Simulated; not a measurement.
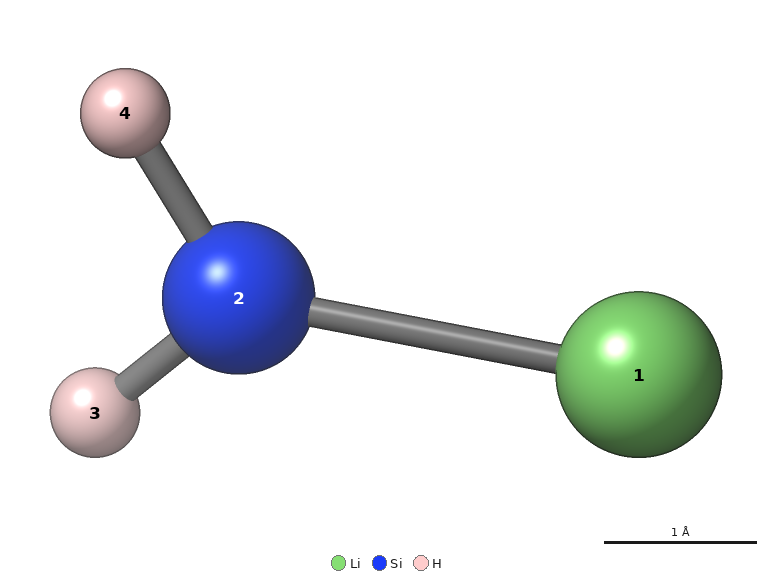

Simulated data, not a measurement (program: the program).

Orthographic view. Atoms fade into the background with distance from the viewer. The species has charge +1 and is a spin singlet. Geometry: atoms displaced at random (about 0.1 Å) from a stationary point of GFN2-xTB.

Give the geometry as a Z-matrix, atoms in numerical order, with these reference atoms: 2 to 1; 3 to 2, 1; 4 to 2, 3, 1.

```
Li 
Si   1   2.738
H    2   1.347   1   130.6
H    2   1.459   3   100.9   1   177.5
```

The CCSD(T)/def2-TZVPP run behind this (4 atoms in its input) took 2.2 s of wall time on 4 threads (processor not recorded). The program was a development build.
